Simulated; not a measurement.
## Electronic structure of LaS in real space

Input

```
crystal:
  lattice:
    - [-0.2583223713, 2.7783826205, 2.7783826205]
    - [2.7783826205, -0.2583223713, 2.7783826205]
    - [2.7783826205, 2.7783826205, -0.2583223713]
  atoms:
    - { symbol: La, position: [0.5, 0.5, 0.5] }
    - { symbol: S, position: [0.0, 0.0, 0.0] }
basis:
  ecutwfc: 420
kpoints:
  mp_grid: { grid: [14, 14, 14] }
hamiltonian:
  xc: pbe
scf:
  occupations: { method: gaussian, width: 0.15 }
output:
  forces: true
  stress: true
  eigenvalues: true
  write_density: true
  write_potential: true
  elf: true
  volumetric_format: npy
```

Command:

```sh
dft run input.yaml --threads 2 --pin off --max-ram 5120MiB --backend cpu --events-out ev --progress --plain --runs-dir out
```

Below, planes, directions and counts refer to the conventional cell (a = 4.29 Å, b = 4.29 Å, c = 9.18 Å, α = 90.00°, β = 90.00°, γ = 120.00°).

Space group R-3m; a generated structure, not necessarily the stable one; built by placing these elements on a known structure type; computed pressure about 3 GPa in this cell; computed without spin polarisation.

The calculation used an electronic-structure code, DFT PBE, scalar-relativistic, plane waves, PAW.

The density is the valence pseudo-density of a PAW calculation; it isn't the true density close to the nuclei.

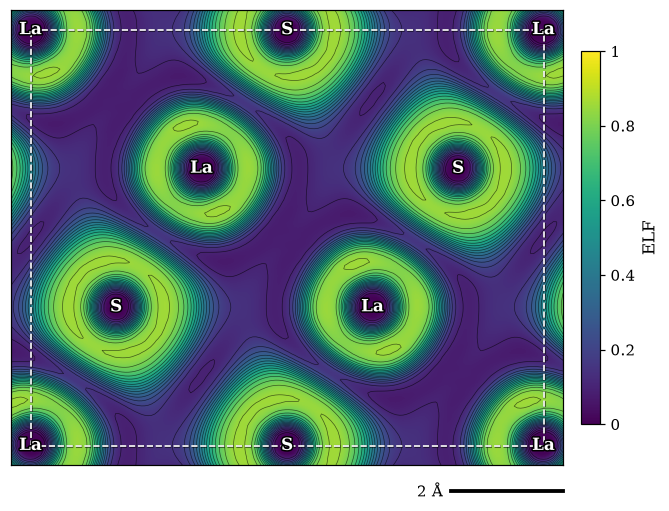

Figure 1. ELF on the (110) plane of the conventional cell.

Interpret the plot.

- Atoms in the plane: La and S.
- La–S (2.91 Å): the ELF peaks at about 0.85 in the valence shell of S, 0.8 Å from its nucleus, and drops to about 0.15 between the two atoms; no localised pair shows between them.
- The features right at La lie inside the PAW spheres, where the map follows smoothed inner orbitals and isn't to be read closely.

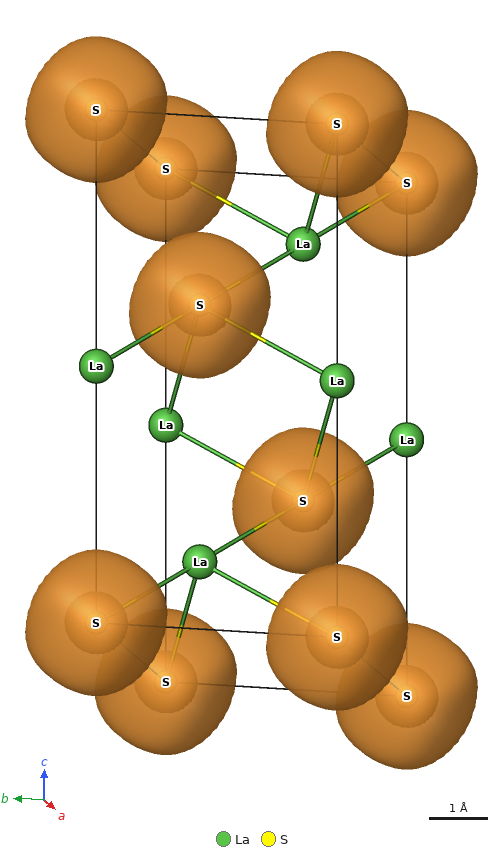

Figure 2. Isosurface of the electron localisation function at 0.7 (orange), seen at an oblique angle. Core shells and regions of very low density are left out. Sticks mark near contacts.

Where are the electrons localised?

The ELF exceeds this value in three regions wrapped around S (the valence shell of each), counted in one cell of 6 atoms. Regions shared between cells count once.

Does the calculation make it a metal, or give it a gap?

It is a metal.

Cost: a run of the PBE single point behind this (2 atoms in its input) took 7.2 s of wall time on 2 threads of Arm Neoverse V1, with a peak memory of 0.46 GiB. The host was shared, so the time is rough. The program was a development build.
